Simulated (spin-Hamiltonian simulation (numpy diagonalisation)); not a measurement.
# A muon and two ¹⁹F nuclei

Without an applied field, a muon's spin precesses in the fields of nearby nuclear moments. The curve is computed for a muon at rest with two ¹⁹F nuclei 1.20 Å away that it sees at an angle of 150°, averaged over a powder.

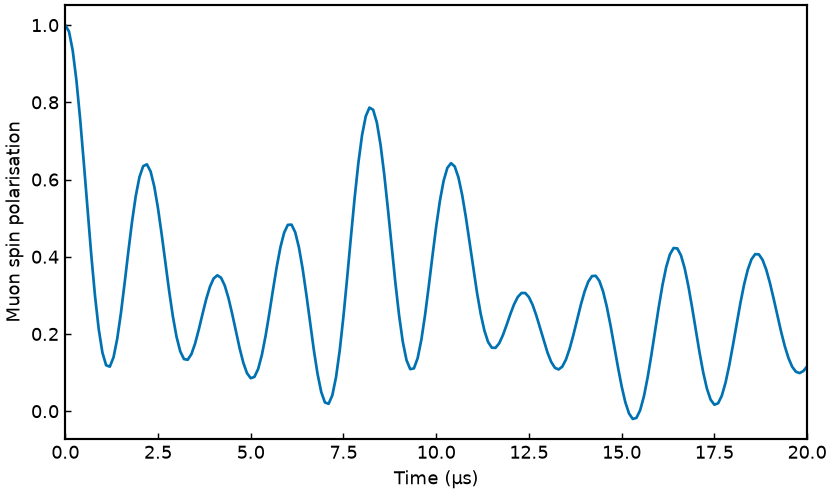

The polarisation first falls to 0.12 at 1.2 µs. Several frequencies overlap in the signal; the strongest parts are near 0.48 and 0.37 MHz. They scale with the dipolar frequency (μ₀/4π) h γ_μ γ_n / r³, 0.207 MHz for the ¹⁹F nuclei, and so with 1/r³: with all distances 1 % longer the oscillation would be about 3 % slower. For this arrangement of nuclei a share of 0.38 doesn't oscillate. The whole curve is multiplied by a slow Gaussian damping (0.064 µs⁻¹) that stands for all other nuclei, so it tends to zero at long times.
